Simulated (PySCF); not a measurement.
# F$_{4}$Hf (Hf(F)4): what the fields show

The calculation's input:

```
mol = gto.M(atom='''
Hf     0.00000     0.00000    -0.00000
F      1.09985     1.09985     1.09985
F     -1.09985    -1.09985     1.09985
F      1.09985    -1.09985    -1.09985
F     -1.09985     1.09985    -1.09985''',
    basis={'Hf': 'def2-SVP', 'F': 'def2-SVP'},
    ecp={'Hf': 'def2-SVP'},
    charge=0, spin=0)
mf = dft.RKS(mol, xc='PBE0')
mf.grids.atom_grid = (75, 302)  # f atoms: at least (60, 302), unpruned
mf = mf.density_fit()  # Hf def2-universal-JKFIT, F def2-universal-JKFIT
mf.conv_tol = 1e-09; mf.max_cycle = 55
mf.kernel(dm0)
```

Launched as:

```sh
OMP_NUM_THREADS=2 python run.py
```

Core potentials replace the inner electrons of Hf.

All numbers below come from RKS PBE0, Hf def2-SVP with ECP60, F def2-SVP; non-relativistic Hamiltonian with scalar-relativistic core potentials where named; density fitting in PySCF.

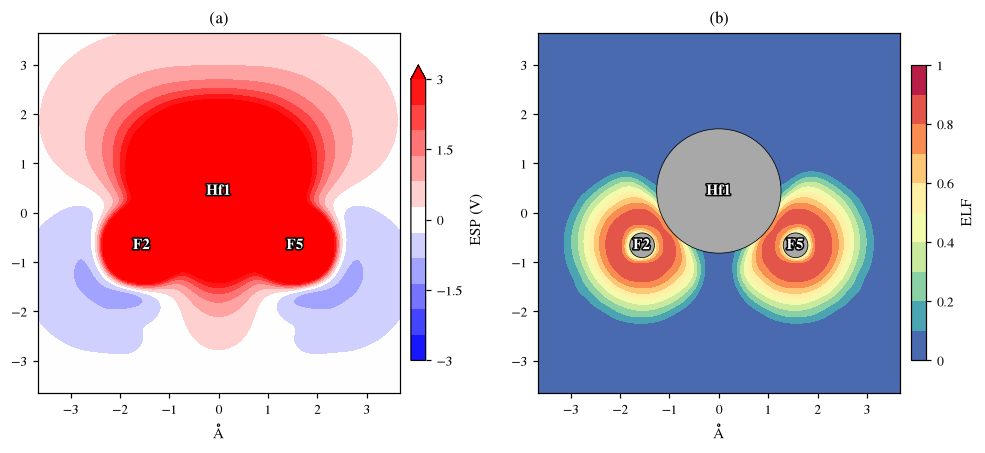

Figure 1. (a) molecular electrostatic potential; (b) electron localisation function on the plane of atoms F2, Hf1 and F5. Grey discs cover the atomic cores in the ELF map.

Q: Read the bonding off the picture.

A: Atoms in the plane: Hf and F. Hf–F (1.90 Å): the ELF peaks at about 0.80 in the valence shell of F, 0.5 Å from its nucleus, and drops to about 0.20 between the two atoms. In this plane, outside the dense part of the molecule, the potential is most negative (−1.1 V) near F2 and F5.

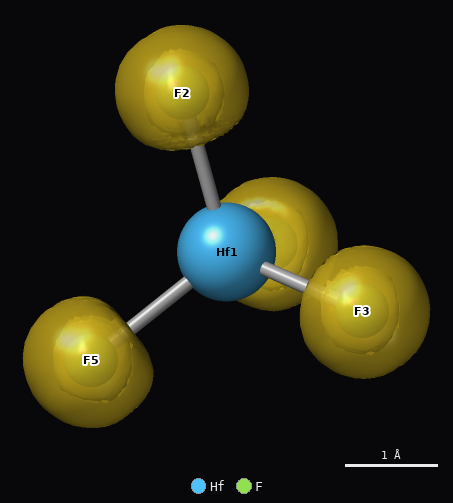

Figure 2. Isosurface of the electron localisation function at 0.8 (yellow), seen at a tilt. Core shells and regions of very low density are left out.

Q: Where are the electrons localised?

A: At this value the surface marks out four regions wrapped around F (the valence shell of each).

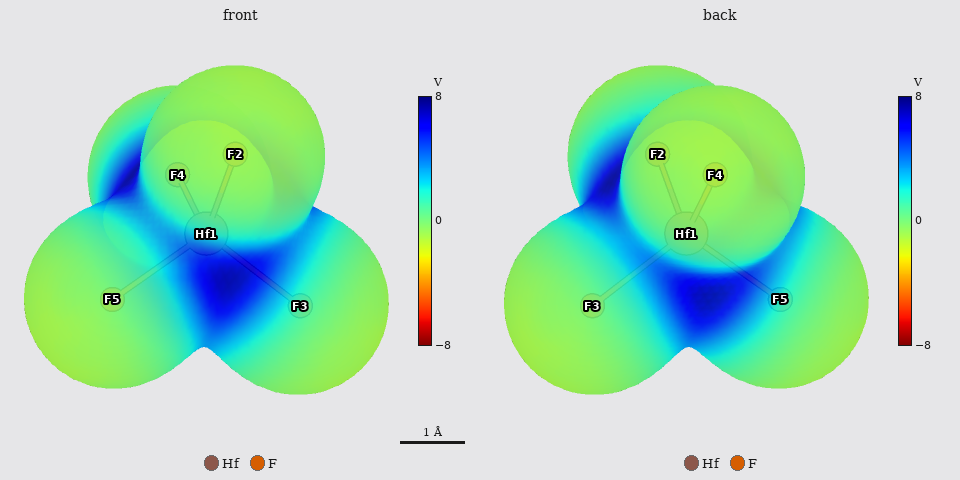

Figure 3. The electrostatic potential painted on the density surface at 0.004 e/bohr³, seen from the front and from behind; red is negative and blue positive.

Q: Describe the electrostatic potential map.

A: The most negative region (about −0.9 V) lies over F2, F3, F4 and F5, the most positive (about +7.3 V) over Hf1.

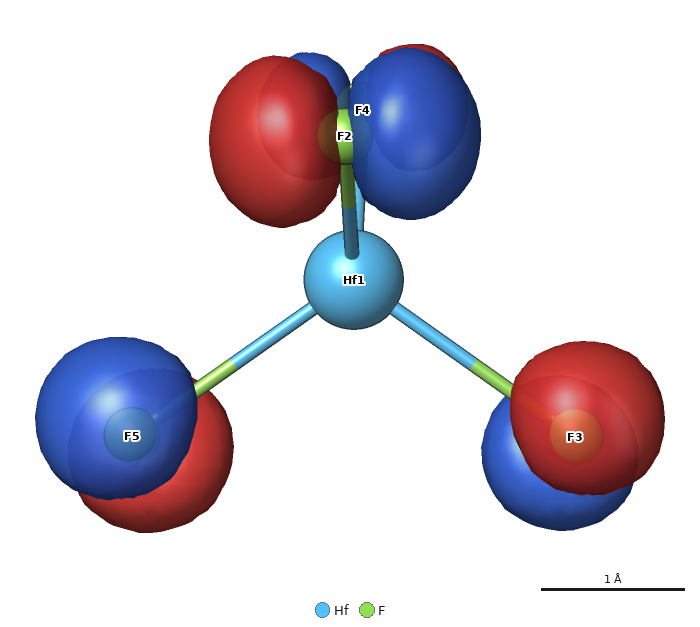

Figure 4. The HOMO at ±0.2 Å⁻³ᐟ² (blue and red are the two phases), seen at an oblique angle.

Q: Where does this orbital lie, and at what energy?

A: Its weight (Hirshfeld) is mainly on F2 (about 30 %), F5 (about 30 %), F3 (about 25 %) and F4 (about 10 %); largely a combination of lone pairs on F2, F5, F3 and F4. It is one of a degenerate set, so its orientation is arbitrary. Its energy is −12.04 eV.

Time and hardware: the PySCF run behind this (5 atoms in its input) took 5.9 s on 2 threads of Arm Neoverse V2. The host was shared with other jobs, which can slow a run.
